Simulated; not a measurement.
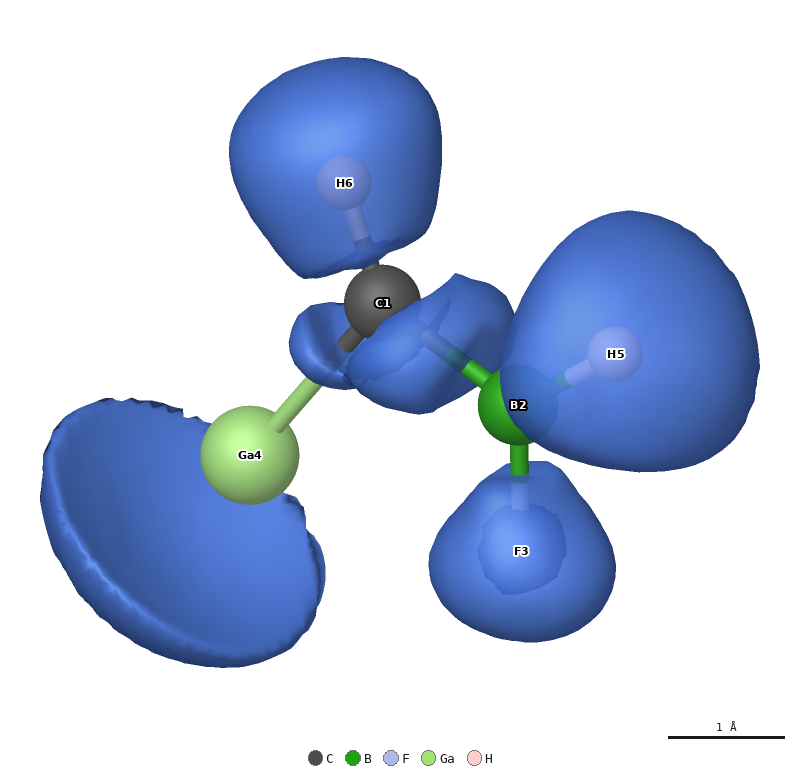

*CH2BFGa (SMILES FB[CH+][Ga]) (charge +1, triplet). Isosurface of the ELF at 0.75 (blue), seen at a tilt. Only the valence region is drawn (cores and ρ < 0.01 e/Å³ removed).*

Geometry: BLYP-D3(BJ)/def2-SVP.

Theory: isolated molecule in a Gaussian basis; Kohn-Sham density functional theory, functional PBE0.

```yaml
atoms:
  - { symbol: C, position_ang: [-1.5151, -0.8858, 0.8693] }
  - { symbol: B, position_ang: [-1.8638, -1.8292, 2.0630] }
  - { symbol: F, position_ang: [-2.9382, -1.5043, 2.7879] }
  - { symbol: Ga, position_ang: [-3.0441, 0.6486, 0.9221] }
  - { symbol: H, position_ang: [-1.1926, -2.8060, 2.3172] }
  - { symbol: H, position_ang: [-0.7369, -0.8399, 0.0872] }
```

> Identify the bonds, lone pairs and shells in this picture.

The surface consists of one region between bonded B–C atoms (shared pairs), two regions around hydrogen nuclei, one region on F in which the atom's valence shell and bonds are merged and one lobe on Ga, pointing away from the bonds (non-bonding electrons). Along the contacts the grid gives the following. B–F (1.34 Å): the ELF peaks at about 0.85 between the atoms; a shared but strongly polarised pair. C–B (1.56 Å): the ELF peaks at about 0.95 between the atoms: localised, covalent bonding.

The run behind this (6 atoms in its input) needed 25 s on one thread of Intel Xeon at 2.5 GHz (Skylake/Cascade Lake). The command was `dft run input.yaml --threads 1 --pin off --max-ram 2610MiB --events-out events.jsonl --progress --plain --runs-dir runs`. The host was shared with other jobs. The program was a development build.
